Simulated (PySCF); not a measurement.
**Run report: Ge₂H₄, geometry relaxation**

System: Ge₂H₄, multiplicity 3.
Method: PBE0-D3(BJ)/def2-SVP geometry optimisation, gas phase (PySCF 2.14.0).

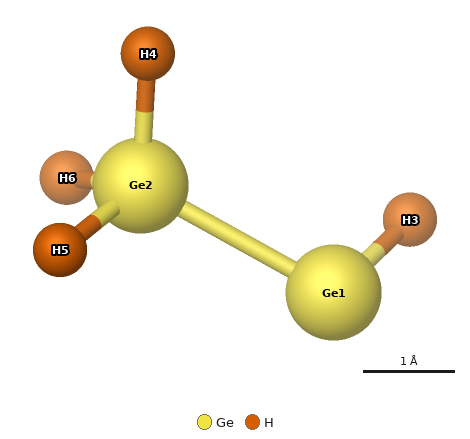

Figure 1. The input geometry (ball-and-stick view, seen at a tilt; atoms are numbered from 1 in the order of the input). Sticks mark near contacts. Bond lengths as drawn: Ge–Ge 2.45 Å and Ge–H 1.51 to 1.58 Å.

## The input
```
{"job": {"xc": "PBE0", "basis": "def2-SVP", "d3": "d3bj", "grid": 2, "kind": "geom", "shake": 0.01}, "charge": 0, "multiplicity": 3}
Ge     1.414675    -0.941033     0.823758
Ge    -0.598712     0.166872    -0.021098
H      2.553971    -0.557463    -0.196935
H     -0.530283     1.699435    -0.099400
H     -1.756955    -0.158550     0.886094
H     -1.061655    -0.241267    -1.415511
```

The first line tells a small driver script what to run in PySCF; the rest is the geometry in Å.

Launch command:
```bash
OMP_NUM_THREADS=1 python <driver script> task.json out
```

## What the program printed
```
step   0  E = -4155.28079399  max force = 0.016400
step   1  E = -4155.28705963  max force = 0.004341
step   2  E = -4155.28744593  max force = 0.002293
step   3  E = -4155.28753107  max force = 0.000260
step   4  E = -4155.28753886  max force = 0.000251
optimisation converged
```

## Trajectory as extended XYZ (Å, eV, eV/Å), 5 frames, from step=0 to step=4
```
6
Properties=species:S:1:pos:R:3:forces:R:3 step=0 energy=-113070.94971
Ge    1.4147   -0.9410    0.8238   -0.0407   0.5687  -0.8433
Ge   -0.5987    0.1669   -0.0211   -0.1839   0.1044   0.1636
H     2.5540   -0.5575   -0.1969    0.1415  -0.3154   0.4164
H    -0.5303    1.6994   -0.0994    0.3330   0.1633   0.1544
H    -1.7570   -0.1585    0.8861   -0.4438  -0.1672   0.4790
H    -1.0617   -0.2413   -1.4155    0.1938  -0.3538  -0.3701
6
Properties=species:S:1:pos:R:3:forces:R:3 step=1 energy=-113071.12020
Ge    1.3920   -0.8692    0.7231    0.0629   0.1296  -0.2232
Ge   -0.6606    0.1922   -0.0309   -0.1525   0.0878  -0.0755
H     2.6908   -0.6462   -0.1211   -0.1027  -0.0735   0.1511
H    -0.5280    1.7303   -0.0751    0.0895  -0.0174   0.0480
H    -1.8055   -0.1649    0.9261    0.0118  -0.0568   0.1061
H    -1.0677   -0.2743   -1.4451    0.0911  -0.0697  -0.0064
6
Properties=species:S:1:pos:R:3:forces:R:3 step=2 energy=-113071.13072
Ge    1.3807   -0.8535    0.7031   -0.0186   0.0280  -0.0385
Ge   -0.6717    0.1991   -0.0378   -0.1179   0.0440  -0.0330
H     2.6886   -0.6541   -0.1083    0.0321  -0.0242   0.0242
H    -0.5192    1.7349   -0.0698    0.0246  -0.0152   0.0180
H    -1.7980   -0.1746    0.9418    0.0471  -0.0142   0.0132
H    -1.0594   -0.2838   -1.4521    0.0327  -0.0183   0.0161
6
Properties=species:S:1:pos:R:3:forces:R:3 step=3 energy=-113071.13303
Ge    1.3736   -0.8438    0.6903   -0.0010  -0.0067   0.0088
Ge   -0.6820    0.2063   -0.0450   -0.0082   0.0108  -0.0134
H     2.6995   -0.6656   -0.0955    0.0130  -0.0042   0.0017
H    -0.5219    1.7401   -0.0673   -0.0088  -0.0006  -0.0027
H    -1.7870   -0.1817    0.9507    0.0111  -0.0048   0.0025
H    -1.0612   -0.2872   -1.4563   -0.0061   0.0055   0.0031
6
Properties=species:S:1:pos:R:3:forces:R:3 step=4 energy=-113071.13324
Ge    1.3734   -0.8428    0.6886   -0.0063  -0.0015   0.0042
Ge   -0.6831    0.2086   -0.0479    0.0129  -0.0003  -0.0030
H     2.7047   -0.6705   -0.0902    0.0051  -0.0013   0.0004
H    -0.5268    1.7426   -0.0684   -0.0071   0.0007  -0.0039
H    -1.7815   -0.1844    0.9527    0.0017  -0.0030   0.0025
H    -1.0657   -0.2854   -1.4578   -0.0062   0.0053  -0.0002
```

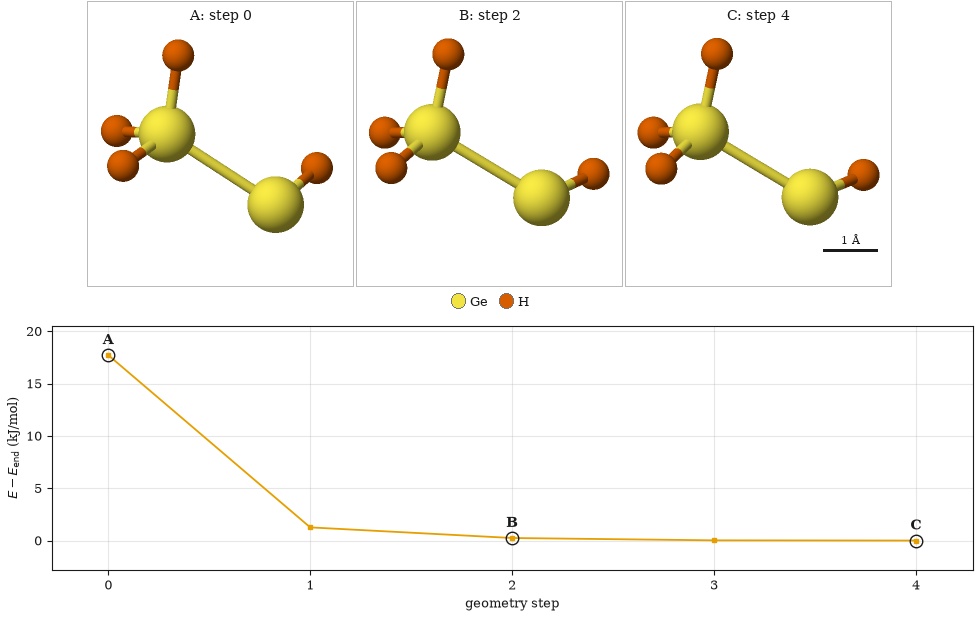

Figure 2. Frames of the relaxation (ball-and-stick view, seen at a tilt) above the curves, on which the letters mark them (steps are counted from 0).

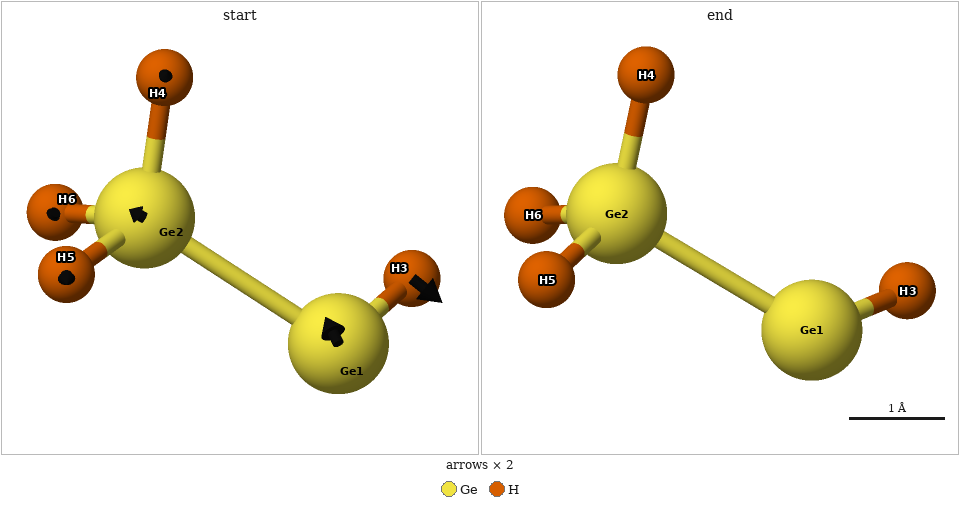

Figure 3. Before (left) and after (right) the relaxation, at one scale (ball-and-stick view, seen at a tilt). The black arrows give the displacements, magnified 2 times. H3 moves most after the best rigid fit: 0.21 Å. Largest moves by element: H 0.21 Å, Ge 0.18 Å. Among the contacts that change: Ge2–H5 1.507 → 1.537 Å, Ge1–H3 1.577 → 1.552 Å, Ge1–Ge2 2.448 → 2.424 Å, Ge2–H6 1.525 → 1.542 Å. Among the angles that change: Ge2–Ge1–H3 105.1° → 121.8°, H4–Ge2–H6 103.5° → 109.4°, Ge1–Ge2–H4 115.6° → 110.5°. Over 4 geometry steps the energy falls by 17.7 kJ/mol. The largest force component goes from 0.84 to 0.013 eV/Å. (Atoms are counted from 1 in the order of the input.)

## Key numbers

```csv
quantity,value
outcome,converged
total energy,−4155.287539 hartree
⟨S²⟩,2.004
dipole moment,0.50 D
point group,Cs
hardware,"1 CPU thread, shared host"
wall time,26 s
peak memory,0.41 GiB
```

Hardware used: one thread of Arm Neoverse V1. The machine was shared with other jobs.
